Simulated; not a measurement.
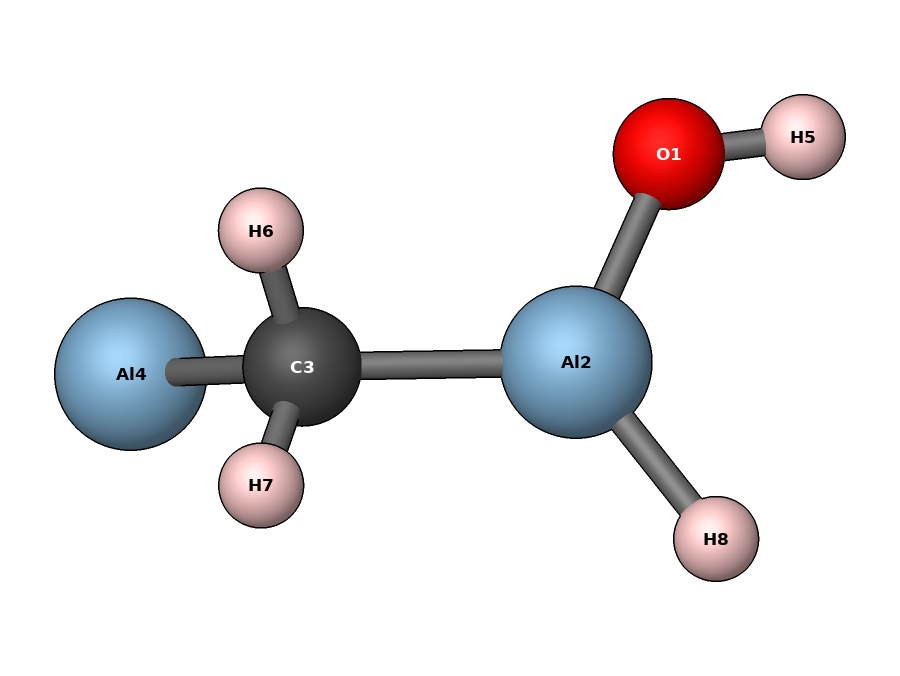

The questions are on Mulliken charges. Computed geometry: PBE0-D4/def2-TZVP optimisation. No frequency run is at hand to confirm it as a minimum. Properties computed with RKS PBE0-D4/def2-TZVP.

Give the Mulliken charges atom by atom.

```csv
atom,value (e)
O1,−0.56
Al2,0.49
C3,−0.61
Al4,0.18
H5,0.31
H6,0.15
H7,0.15
H8,−0.11
```

Mulliken values depend strongly on the basis set and can even reverse the polarity of a bond.

Cost: the PBE0-D4/def2-TZVP run behind this (8 atoms in its input) took 45 s (wall time) on 2 threads of Arm Neoverse V2. The host was shared, so the time is rough. The program was a development build.
